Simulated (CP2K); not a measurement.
# NEXAFS of thiirane from linear-response TDDFT, part 2 of 3

Where do the core excitations of thiirane lie (S L₂,₃ and C K edges), and which settings decide that?

CP2K 2026.2; core excitations of thiirane by linear-response TDDFT with core-valence separation.

So far. Step 2 (Geometry): The optimisation converged. Bond lengths (Å): C1–C2 1.490, C1–S3 1.821, C2–S3 1.820, C–H 1.091. Step 4 (GW2X correction, S L₂,₃ edge): The lowest line over the strength cut lies at 163.86 eV, against 162.01 eV (PBEh(45%), aug-cc-pVTZ).

**5. C K edge, PBEh(45%), aug-cc-pVTZ**

Level of this step: core excitations by linear-response TDDFT with core-valence separation, all-electron GAPW, PBEh(45%) (CP2K).

One atom of each bonding pattern is excited: C1 (bonded to C, S and 2 H), counted 2 times.

Input file run.inp:

```
&GLOBAL
  PROJECT mol
  RUN_TYPE ENERGY
  PRINT_LEVEL LOW
&END GLOBAL
&FORCE_EVAL
  &DFT
    BASIS_SET_FILE_NAME EMSL_BASIS_SETS
    POTENTIAL_FILE_NAME POTENTIAL
    AUTO_BASIS RI_XAS MEDIUM
    CHARGE 0
    &MGRID
      CUTOFF 300
      REL_CUTOFF 50
      NGRIDS 5
    &END MGRID
    &QS
      METHOD GAPW
    &END QS
    &POISSON
      PERIODIC NONE
      PSOLVER WAVELET
    &END POISSON
    &SCF
      SCF_GUESS ATOMIC
      EPS_SCF 1.0E-07
      MAX_SCF 60
    &END SCF
    &XC
      &XC_FUNCTIONAL
        &HYB_GGA_XC_PBEH
          _BETA 0.45
        &END HYB_GGA_XC_PBEH
      &END XC_FUNCTIONAL
      &HF
        FRACTION 0.45
        &MEMORY
          MAX_MEMORY 3000
        &END MEMORY
      &END HF
    &END XC
    &XAS_TDP
      &DONOR_STATES
        DEFINE_EXCITED BY_INDEX
        ATOM_LIST 1
        STATE_TYPES 1s
        N_SEARCH 7
        LOCALIZE
      &END DONOR_STATES
      TAMM_DANCOFF T
      N_EXCITED 30
      GRID C 150 200
      &KERNEL
        RI_REGION 3
        &XC_FUNCTIONAL
          &HYB_GGA_XC_PBEH
            _BETA 0.45
          &END HYB_GGA_XC_PBEH
        &END XC_FUNCTIONAL
        &EXACT_EXCHANGE
          FRACTION 0.45
        &END EXACT_EXCHANGE
      &END KERNEL
    &END XAS_TDP
    &LOCALIZE
    &END LOCALIZE
  &END DFT
  &SUBSYS
    &CELL
      ABC 11 11 11
      PERIODIC NONE
    &END CELL
    &TOPOLOGY
      &CENTER_COORDINATES
      &END CENTER_COORDINATES
    &END TOPOLOGY
    &COORD
      C     0.744463   -0.068392   -0.037361
      C    -0.744520   -0.042173   -0.067834
      S    -0.003549    1.146773    1.094734
      H     1.234354   -0.915281    0.444315
      H     1.283370    0.354729   -0.885903
      H    -1.232278    0.397378   -0.938758
      H    -1.281841   -0.873034    0.390807
    &END COORD
    &KIND C
      BASIS_SET aug-cc-pVTZ
      POTENTIAL ALL
    &END KIND
    &KIND S
      BASIS_SET aug-cc-pVTZ
      POTENTIAL ALL
    &END KIND
    &KIND H
      BASIS_SET aug-cc-pVTZ
      POTENTIAL ALL
    &END KIND
  &END SUBSYS
&END FORCE_EVAL
```

Run with:

```sh
> OMP_NUM_THREADS=2 cp2k.psmp -i run.inp -o run.out
```

Numbers of over 12 decimals in the logs are rounded to 6 here.

Log:

```text
 [... SCF ...]
 Total energy:                                              -476.634178
 [...]
  # Start of calculations for donor state of type 1s for atom   1 of kind C
    The following localized MO(s) have been associated with the donor state(s)
    based on the overlap with the components of a minimal STO basis:
                                             Spin   MO index     overlap(sum)
                                                1          2          0.99843
    The next best overlap for spin 1 is 0.00000 for MO with index    1
    Mulliken population analysis retricted to the associated MO(s) yields:
                                                  Spin  MO index     charge
                                                     1         2      0.999
    Calculations done:
    First singlet XAS excitation energy (eV):                282.866245
  !===========================================================================!
  !     End of TDDFPT driven X-rays absorption spectroscopy calculations      !
  !===========================================================================!
 ENERGY| Total FORCE_EVAL ( QS ) energy [hartree]           -476.634178
```

Elapsed: 78 s, on 2 threads of Arm Neoverse V1, shared host; peak memory 3.1 GiB; 2.4 min of CPU time.

234 basis functions. The leading line of an atom is its first one with 35 % of the strongest within 2.5 eV of its lowest line over the strength cut. The first lines with a strength over 0.0015, states within 0.01 eV together:

```csv
atom,energy (eV),states,"strength, one atom"
"C1 (bonded to C, S and 2 H), 2 alike",282.87,1,0.0500
,284.82,1,0.0061
,285.21,1,0.0206
,285.24,1,0.0036
,285.84,1,0.0048
,286.87,1,0.0039
,287.09,1,0.0094
```

On this uncorrected scale the thresholds (GW2X ionisation energy less its shift, from the run below) lie at C1 287.0 eV; lines above them are discretised continuum.

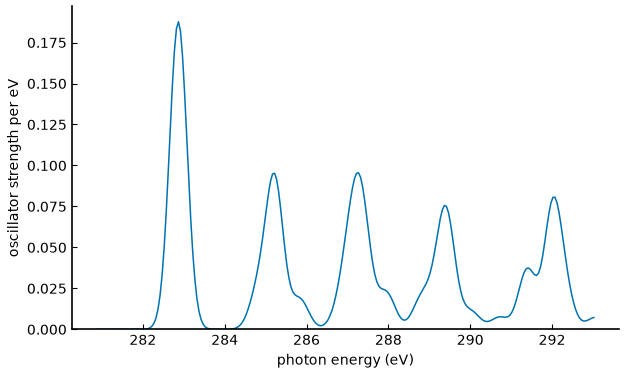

The C K spectrum of all atoms, Gaussian full width 0.5 eV.

**6. GW2X correction, C K edge**

Changed: GW2X switched on. The orbitals of the earlier run with this functional and basis are copied in, so most of the SCF is skipped.

run.inp: that of step 5 with these lines changed.

```diff
@@ -24,3 +24,3 @@
     &SCF
-      SCF_GUESS ATOMIC
+      SCF_GUESS RESTART
       EPS_SCF 1.0E-07
@@ -63,2 +63,4 @@
       &END KERNEL
+      &GW2X
+      &END GW2X
     &END XAS_TDP
```

Log:

```text
 [... SCF ...]
 Total energy:                                              -476.634178
 [...]
  # Start of calculations for donor state of type 1s for atom   1 of kind C
    The following localized MO(s) have been associated with the donor state(s)
    based on the overlap with the components of a minimal STO basis:
                                             Spin   MO index     overlap(sum)
                                                1          2          0.99843
[...]
4                        0.000003
      Final GW2X shift for this donor MO (eV):   4.483932
    Calculations done:
    First singlet XAS excitation energy (eV):                287.350172
    Ionization potentials for XPS (GW2X):                    291.453062
  !===========================================================================!
  !     End of TDDFPT driven X-rays absorption spectroscopy calculations      !
  !===========================================================================!
 ENERGY| Total FORCE_EVAL ( QS ) energy [hartree]           -475.603233
```

The job ended after 38 s (2 threads; peak memory 3.2 GiB).

The closing ENERGY line (-475.603 Ha) differs from the SCF total energy (-476.634 Ha); it is printed after the GW2X step and isn't used here.

Against PBEh(45%) in aug-cc-pVTZ, the leading line moves by +4.48 eV, to 287.35 eV.

```csv
atom,GW2X shift (eV),core ionisation energy (eV),leading line (eV),term value (eV)
C1,4.48,291.45,287.35,4.10
```

**7. Another functional, S L₂,₃ edge**

Changed: functional from PBEh(45%) to PBE0.

Input file run.inp:

```
&GLOBAL
  PROJECT mol
  RUN_TYPE ENERGY
  PRINT_LEVEL LOW
&END GLOBAL
&FORCE_EVAL
  &DFT
    BASIS_SET_FILE_NAME EMSL_BASIS_SETS
    POTENTIAL_FILE_NAME POTENTIAL
    AUTO_BASIS RI_XAS MEDIUM
    CHARGE 0
    &MGRID
      CUTOFF 300
      REL_CUTOFF 50
      NGRIDS 5
    &END MGRID
    &QS
      METHOD GAPW
    &END QS
    &POISSON
      PERIODIC NONE
      PSOLVER WAVELET
    &END POISSON
    &SCF
      SCF_GUESS ATOMIC
      EPS_SCF 1.0E-07
      MAX_SCF 60
    &END SCF
    &RELATIVISTIC
      METHOD ZORA
      ZORA_TYPE MP
      TRANSFORMATION ATOM
    &END RELATIVISTIC
    &XC
      &XC_FUNCTIONAL
        &HYB_GGA_XC_PBEH
        &END HYB_GGA_XC_PBEH
      &END XC_FUNCTIONAL
      &HF
        FRACTION 0.25
        &MEMORY
          MAX_MEMORY 3000
        &END MEMORY
      &END HF
    &END XC
    &XAS_TDP
      &DONOR_STATES
        DEFINE_EXCITED BY_INDEX
        ATOM_LIST 3
        STATE_TYPES 2p
        N_SEARCH 7
        LOCALIZE
      &END DONOR_STATES
      TAMM_DANCOFF T
      N_EXCITED 16
      EXCITATIONS RCS_SINGLET
      EXCITATIONS RCS_TRIPLET
      SOC
      GRID S 150 200
      &KERNEL
        RI_REGION 3
        &XC_FUNCTIONAL
          &HYB_GGA_XC_PBEH
          &END HYB_GGA_XC_PBEH
        &END XC_FUNCTIONAL
        &EXACT_EXCHANGE
          FRACTION 0.25
        &END EXACT_EXCHANGE
      &END KERNEL
    &END XAS_TDP
    &LOCALIZE
    &END LOCALIZE
  &END DFT
  &SUBSYS
    &CELL
      ABC 11 11 11
      PERIODIC NONE
    &END CELL
    &TOPOLOGY
      &CENTER_COORDINATES
      &END CENTER_COORDINATES
    &END TOPOLOGY
    &COORD
      C     0.744463   -0.068392   -0.037361
      C    -0.744520   -0.042173   -0.067834
      S    -0.003549    1.146773    1.094734
      H     1.234354   -0.915281    0.444315
      H     1.283370    0.354729   -0.885903
      H    -1.232278    0.397378   -0.938758
      H    -1.281841   -0.873034    0.390807
    &END COORD
    &KIND C
      BASIS_SET aug-cc-pVTZ
      POTENTIAL ALL
    &END KIND
    &KIND S
      BASIS_SET aug-cc-pVTZ
      POTENTIAL ALL
    &END KIND
    &KIND H
      BASIS_SET aug-cc-pVTZ
      POTENTIAL ALL
    &END KIND
  &END SUBSYS
&END FORCE_EVAL
```

Log:

```text
 [... SCF ...]
 Total energy:                                              -478.148310
 [...]
  # Start of calculations for donor state of type 2p for atom   3 of kind S
    The following localized MO(s) have been associated with the donor state(s)
    based on the overlap with the components of a minimal STO basis:
                                             Spin   MO index     overlap(sum)
                                                1          5          1.43604
[...]
1         7      1.001
    Calculations done:
    First singlet XAS excitation energy (eV):                158.824830
    First triplet XAS excitation energy (eV):                158.614467
    First SOC XAS excitation energy (eV):                    158.275470
  !===========================================================================!
  !     End of TDDFPT driven X-rays absorption spectroscopy calculations      !
  !===========================================================================!
 ENERGY| Total FORCE_EVAL ( QS ) energy [hartree]           -478.148310
```

Wall time 83 s (2 threads); peak memory 3 GiB; 2.5 min of CPU time.

The lowest line over the strength cut lies at 158.42 eV, against 162.01 eV (PBEh(45%), aug-cc-pVTZ).

**8. Another functional, C K edge**

Changed: functional from PBEh(45%) to PBE.

run.inp: that of step 5 with these lines changed.

```diff
@@ -30,12 +30,5 @@
       &XC_FUNCTIONAL
-        &HYB_GGA_XC_PBEH
-          _BETA 0.45
-        &END HYB_GGA_XC_PBEH
+        &PBE
+        &END PBE
       &END XC_FUNCTIONAL
-      &HF
-        FRACTION 0.45
-        &MEMORY
-          MAX_MEMORY 3000
-        &END MEMORY
-      &END HF
     &END XC
@@ -55,9 +48,5 @@
         &XC_FUNCTIONAL
-          &HYB_GGA_XC_PBEH
-            _BETA 0.45
-          &END HYB_GGA_XC_PBEH
+          &PBE
+          &END PBE
         &END XC_FUNCTIONAL
-        &EXACT_EXCHANGE
-          FRACTION 0.45
-        &END EXACT_EXCHANGE
       &END KERNEL
```

Log:

```text
 [... SCF ...]
 Total energy:                                              -476.552558
 [...]
  # Start of calculations for donor state of type 1s for atom   1 of kind C
    The following localized MO(s) have been associated with the donor state(s)
    based on the overlap with the components of a minimal STO basis:
                                             Spin   MO index     overlap(sum)
                                                1          2          0.99778
    The next best overlap for spin 1 is 0.00000 for MO with index    1
    Mulliken population analysis retricted to the associated MO(s) yields:
                                                  Spin  MO index     charge
                                                     1         2      0.998
    Calculations done:
    First singlet XAS excitation energy (eV):                258.041145
  !===========================================================================!
  !     End of TDDFPT driven X-rays absorption spectroscopy calculations      !
  !===========================================================================!
 ENERGY| Total FORCE_EVAL ( QS ) energy [hartree]           -476.552558
```

Elapsed: 26 s, on 2 threads; peak memory 1.3 GiB.

Against PBEh(45%) in aug-cc-pVTZ, the leading line moves by -13.41 eV, to 269.46 eV; the strength of C1's goes from 0.0500 to 0.0100, so the two may not be the same state. The next line of C1 over the strength cut lies 0.39 eV higher, against 1.95.

**9. GW2X on another functional, S L₂,₃ edge**

Changed: functional from PBEh(45%) to PBE0 and GW2X switched on. The orbitals of the earlier run with this functional and basis are copied in, so most of the SCF is skipped.

Input file run.inp:

```
&GLOBAL
  PROJECT mol
  RUN_TYPE ENERGY
  PRINT_LEVEL LOW
&END GLOBAL
&FORCE_EVAL
  &DFT
    BASIS_SET_FILE_NAME EMSL_BASIS_SETS
    POTENTIAL_FILE_NAME POTENTIAL
    AUTO_BASIS RI_XAS MEDIUM
    CHARGE 0
    &MGRID
      CUTOFF 300
      REL_CUTOFF 50
      NGRIDS 5
    &END MGRID
    &QS
      METHOD GAPW
    &END QS
    &POISSON
      PERIODIC NONE
      PSOLVER WAVELET
    &END POISSON
    &SCF
      SCF_GUESS RESTART
      EPS_SCF 1.0E-07
      MAX_SCF 60
    &END SCF
    &RELATIVISTIC
      METHOD ZORA
      ZORA_TYPE MP
      TRANSFORMATION ATOM
    &END RELATIVISTIC
    &XC
      &XC_FUNCTIONAL
        &HYB_GGA_XC_PBEH
        &END HYB_GGA_XC_PBEH
      &END XC_FUNCTIONAL
      &HF
        FRACTION 0.25
        &MEMORY
          MAX_MEMORY 3000
        &END MEMORY
      &END HF
    &END XC
    &XAS_TDP
      &DONOR_STATES
        DEFINE_EXCITED BY_INDEX
        ATOM_LIST 3
        STATE_TYPES 2p
        N_SEARCH 7
        LOCALIZE
      &END DONOR_STATES
      TAMM_DANCOFF T
      N_EXCITED 16
      EXCITATIONS RCS_SINGLET
      EXCITATIONS RCS_TRIPLET
      SOC
      GRID S 150 200
      &KERNEL
        RI_REGION 3
        &XC_FUNCTIONAL
          &HYB_GGA_XC_PBEH
          &END HYB_GGA_XC_PBEH
        &END XC_FUNCTIONAL
        &EXACT_EXCHANGE
          FRACTION 0.25
        &END EXACT_EXCHANGE
      &END KERNEL
      &GW2X
      &END GW2X
    &END XAS_TDP
    &LOCALIZE
    &END LOCALIZE
  &END DFT
  &SUBSYS
    &CELL
      ABC 11 11 11
      PERIODIC NONE
    &END CELL
    &TOPOLOGY
      &CENTER_COORDINATES
      &END CENTER_COORDINATES
    &END TOPOLOGY
    &COORD
      C     0.744463   -0.068392   -0.037361
      C    -0.744520   -0.042173   -0.067834
      S    -0.003549    1.146773    1.094734
      H     1.234354   -0.915281    0.444315
      H     1.283370    0.354729   -0.885903
      H    -1.232278    0.397378   -0.938758
      H    -1.281841   -0.873034    0.390807
    &END COORD
    &KIND C
      BASIS_SET aug-cc-pVTZ
      POTENTIAL ALL
    &END KIND
    &KIND S
      BASIS_SET aug-cc-pVTZ
      POTENTIAL ALL
    &END KIND
    &KIND H
      BASIS_SET aug-cc-pVTZ
      POTENTIAL ALL
    &END KIND
  &END SUBSYS
&END FORCE_EVAL
```

Log:

```text
 [... SCF ...]
 Total energy:                                              -478.148310
 [...]
  # Start of calculations for donor state of type 2p for atom   3 of kind S
    The following localized MO(s) have been associated with the donor state(s)
    based on the overlap with the components of a minimal STO basis:
                                             Spin   MO index     overlap(sum)
                                                1          5          1.43604
[...]
First SOC XAS excitation energy (eV):                    165.415188
    Ionization potentials for XPS (GW2X + SOC):              169.577861
                                                             168.498038
                                                             168.480953
  !===========================================================================!
  !     End of TDDFPT driven X-rays absorption spectroscopy calculations      !
  !===========================================================================!
 ENERGY| Total FORCE_EVAL ( QS ) energy [hartree]           -477.149878
```

Elapsed: 44 s, on 2 threads; peak memory 3.4 GiB; 80 s of CPU time.

The closing ENERGY line (-477.150 Ha) differs from the SCF total energy (-478.148 Ha); it is printed after the GW2X step and isn't used here.

The lowest line over the strength cut lies at 165.53 eV, against 162.01 eV (PBEh(45%), aug-cc-pVTZ).

Core ionisation energies at this level: S3 168.48/168.50/169.58 eV; the 2p½ level lies 1.09 eV above the 2p3/2 pair.

**10. Another basis, C K edge**

Changed: basis from aug-cc-pVTZ to pc-2.

run.inp: that of step 5 with these lines changed.

```diff
@@ -86,3 +86,3 @@
     &KIND C
-      BASIS_SET aug-cc-pVTZ
+      BASIS_SET pc-2
       POTENTIAL ALL
@@ -90,3 +90,3 @@
     &KIND S
-      BASIS_SET aug-cc-pVTZ
+      BASIS_SET pc-2
       POTENTIAL ALL
@@ -94,3 +94,3 @@
     &KIND H
-      BASIS_SET aug-cc-pVTZ
+      BASIS_SET pc-2
       POTENTIAL ALL
```

Log:

```text
 [... SCF ...]
 Total energy:                                              -476.635851
 [...]
  # Start of calculations for donor state of type 1s for atom   1 of kind C
    The following localized MO(s) have been associated with the donor state(s)
    based on the overlap with the components of a minimal STO basis:
                                             Spin   MO index     overlap(sum)
                                                1          2          0.99836
    The next best overlap for spin 1 is 0.00000 for MO with index    1
    Mulliken population analysis retricted to the associated MO(s) yields:
                                                  Spin  MO index     charge
                                                     1         2      0.999
    Calculations done:
    First singlet XAS excitation energy (eV):                282.816451
  !===========================================================================!
  !     End of TDDFPT driven X-rays absorption spectroscopy calculations      !
  !===========================================================================!
 ENERGY| Total FORCE_EVAL ( QS ) energy [hartree]           -476.635851
```

Elapsed: 36 s, on 2 threads; peak memory 1.4 GiB.

[end of part 2 of 3]

[Banner, clock and machine lines of the logs are left out without a mark of their own.]

[Logs are printed without paths, hosts, clocks, repeated set-up lines and the standing remarks that a program may print on its own settings, such as how far it seeks lower states.]

[Hosts, paths, dates, database ids (printed as entryN), source tags and the programs' standing remarks are cut or masked in the printed files.]
